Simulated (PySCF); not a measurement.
C6H10OSi: NMR shielding calculation

System: C6H10OSi, SMILES CCc1ccoc1[SiH3].
Method: GIAO PBE/pcSseg-1 NMR shielding, non-relativistic, gas phase (PySCF 2.14.0).

The run did not end well. The geometry comes from this level: GFN2-xTB.

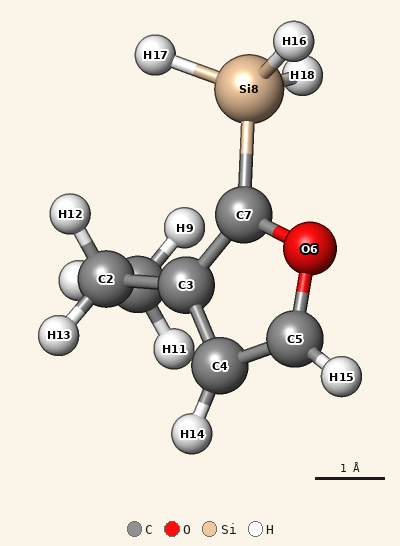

**Figure 1.** The structure (ball-and-stick view, seen at a tilt; atoms are numbered from 1 in the order of the input). Bond lengths as drawn: C–C 1.36 to 1.53 Å, C–H 1.07 to 1.09 Å, C–O 1.34 to 1.36 Å, C–Si 1.87 Å and H–Si 1.46 to 1.47 Å.

## Input file
```
{"job": {"kind": "nmr", "xc": "PBE", "basis": "pcSseg-1", "pop": true, "scf": {"diis": false, "max_cycle": 62}}, "charge": 0, "multiplicity": 1}
C     -1.691551    -1.294175     0.669077
C     -1.018374    -0.917619    -0.651811
C     -0.263502     0.361813    -0.523209
C     -0.731690     1.658618    -0.851669
C      0.275321     2.515906    -0.530463
O      1.321984     1.849341    -0.029642
C      1.004095     0.527793    -0.019329
Si     2.283019    -0.649520     0.667960
H     -0.942930    -1.422654     1.447346
H     -2.246938    -2.222915     0.560007
H     -2.381176    -0.512093     0.979302
H     -0.333804    -1.715775    -0.946434
H     -1.779612    -0.810972    -1.427543
H     -1.683346     1.912594    -1.273569
H      0.362271     3.582015    -0.611453
H      3.605530    -0.061872     0.465884
H      2.170189    -1.929313    -0.035379
H      2.041754    -0.864853     2.099269
```

The first line tells a small driver script what to run in PySCF; the rest is the geometry in Å.

Machine: 1 CPU thread, shared host.

Run as:
```bash
OMP_NUM_THREADS=1 python <driver script> task.json out
```

## Log
```
final grid: 144104 points
cycle   1  E = -598.6619167496  dE =  9.392e-01  |g| = 6.301e-01  |ddm| = 3.993e+00
cycle   2  E = -598.5260435583  dE =  1.359e-01  |g| = 9.936e-01  |ddm| = 1.560e+00
cycle   3  E = -598.0913307478  dE =  4.347e-01  |g| = 1.757e+00  |ddm| = 2.346e+00
cycle   4  E = -595.8270366466  dE =  2.264e+00  |g| = 3.419e+00  |ddm| = 7.238e+00
cycle   5  E = -579.4365610229  dE =  1.639e+01  |g| = 7.585e+00  |ddm| = 1.389e+01
cycle   6  E = -434.4474545800  dE =  1.450e+02  |g| = 1.185e+01  |ddm| = 2.122e+02
cycle   7  E = -407.9774586176  dE =  2.647e+01  |g| = 1.716e+01  |ddm| = 2.125e+02
cycle   8  E = -298.6291326943  dE =  1.093e+02  |g| = 2.933e+01  |ddm| = 1.030e+02
cycle   9  E = -399.3080772113  dE = -1.007e+02  |g| = 1.779e+01  |ddm| = 1.033e+02
cycle  10  E = -246.2866081492  dE =  1.530e+02  |g| = 3.015e+01  |ddm| = 1.099e+02
[... 42 cycles left out ...]
cycle  53  E = -192.6984223517  dE =  1.200e+02  |g| = 2.682e+01  |ddm| = 4.961e+01
cycle  54  E = -312.6686325580  dE = -1.200e+02  |g| = 2.678e+01  |ddm| = 4.961e+01
cycle  55  E = -192.6984223517  dE =  1.200e+02  |g| = 2.682e+01  |ddm| = 4.961e+01
cycle  56  E = -312.6686325580  dE = -1.200e+02  |g| = 2.678e+01  |ddm| = 4.961e+01
cycle  57  E = -192.6984223517  dE =  1.200e+02  |g| = 2.682e+01  |ddm| = 4.961e+01
cycle  58  E = -312.6686325580  dE = -1.200e+02  |g| = 2.678e+01  |ddm| = 4.961e+01
cycle  59  E = -192.6984223517  dE =  1.200e+02  |g| = 2.682e+01  |ddm| = 4.961e+01
cycle  60  E = -312.6686325580  dE = -1.200e+02  |g| = 2.678e+01  |ddm| = 4.961e+01
cycle  61  E = -192.6984223517  dE =  1.200e+02  |g| = 2.682e+01  |ddm| = 4.961e+01
cycle  62  E = -312.6686325580  dE = -1.200e+02  |g| = 2.678e+01  |ddm| = 4.961e+01
SCF not converged, last energy = -312.6686325580
```

## What the run reported

```json
{"quantity": "outcome", "value": "not converged"}
{"quantity": "total energy", "value": "−312.668633 hartree"}
{"quantity": "HOMO", "value": "−80.54 eV"}
{"quantity": "LUMO", "value": "−78.45 eV"}
{"quantity": "dipole moment", "value": "407.55 D"}
{"quantity": "wall time", "value": "80 s"}
{"quantity": "peak memory", "value": "0.64 GiB"}
```

## What went wrong

Some settings of this run were drawn to be unusual or wrong. The run did not converge. At least one of its steps failed, so the values that rest on that step are not results.

Hardware: one thread of AMD EPYC 9R45. The machine was shared with other jobs.
